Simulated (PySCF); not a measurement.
## Electronic structure of C5H12N2 (SMILES CN(N)C1CCC1) in real space

Input file:

```
{"job": {"kind": "uv", "xc": "wB97X-D", "basis": "def2-SVPD", "nstates": 8, "ntriplets": 3}, "charge": 0, "multiplicity": 1}
C     -1.942902    -1.086457    -0.005495
N     -1.139954     0.077554    -0.319262
N     -1.885608     1.243439    -0.006373
C      0.149206     0.043903     0.344061
C      1.148437     1.124261    -0.109987
C      2.223107     0.037901    -0.256175
C      1.127867    -1.033201    -0.152908
H     -2.133028    -1.186701     1.074370
H     -1.429147    -1.976915    -0.359178
H     -2.893659    -0.985777    -0.523030
H     -1.451039     2.034518    -0.470265
H     -1.888594     1.427691     1.003715
H      0.034955     0.024887     1.445010
H      1.357182     1.925957     0.596448
H      0.860170     1.549080    -1.069481
H      2.794125     0.051043    -1.181553
H      2.912175     0.015285     0.585729
H      1.317528    -1.863615     0.523421
H      0.829375    -1.413602    -1.126508
```

Launched as:

```sh
OMP_NUM_THREADS=1 python probes_run.py task.json out
```

Geometry: GFN2-xTB.

Computed with wB97X-D/def2-SVPD, SCF density, gas phase in PySCF.

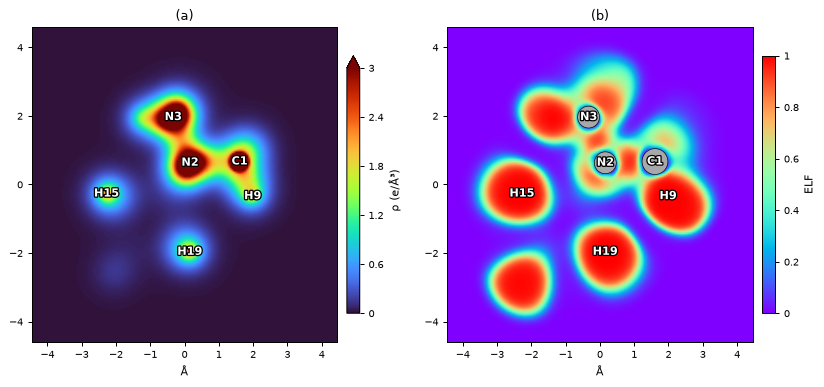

Figure 1. (a) total electron density; (b) electron localisation function on the plane of atoms C1, N2 and N3. Grey discs cover the atomic cores in the ELF map.

### Describe what can be read from this map.

- The plane passes through C, N and H nuclei.
- N–N (1.42 Å): ρ is about 2.2 e/Å³ halfway; the ELF peaks at about 0.90 between the atoms, as expected for localised, covalent bonding.
- C–N (1.45 Å): ρ is about 2 e/Å³ halfway; the ELF peaks at about 0.95 between the atoms: a covalent bond.
- C–H (1.09 Å): the density is about 2 e/Å³ at the midpoint; the ELF climbs to about 1 towards the hydrogen, as it does in any bond to H (a covalent bond by its length).
- The ELF also peaks beside N3, away from the bonds: lone-pair regions.

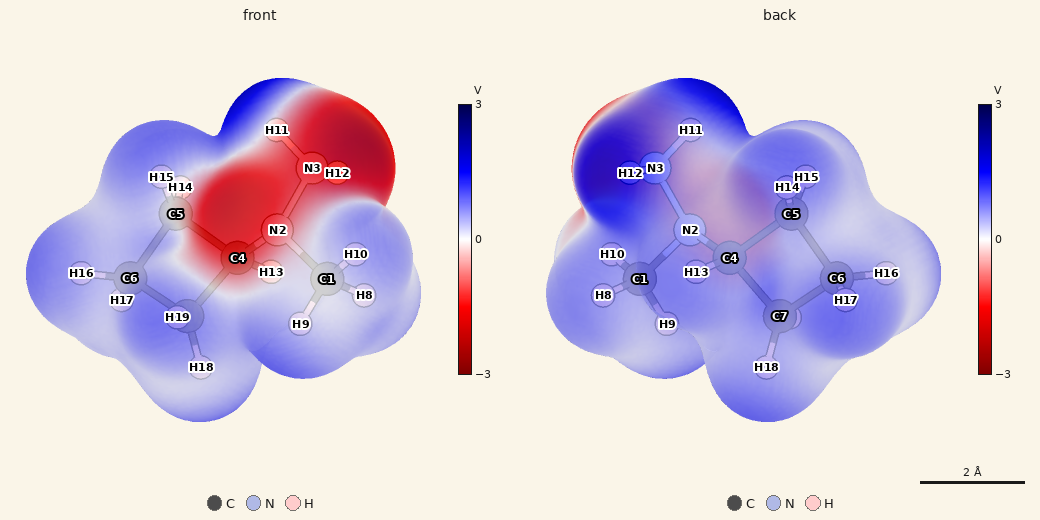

Figure 2. The electrostatic potential painted on the density surface at 0.004 e/bohr³, seen from the front and from behind; red is negative and blue positive.

### Describe the electrostatic potential map.

The most negative region (about −2.1 V) lies over N3, the most positive (about +1.8 V) over H11. N3 is a likely acceptor of a hydrogen bond.

### What dipole moment does the calculation give?

Its dipole moment is 1.64 D.

Cost: the TDDFT wB97X-D/def2-SVPD run behind this (19 atoms in its input) took 57 s (wall time) on one thread of Arm Neoverse V2, with a peak memory of 1 GiB. The host was shared with other jobs.
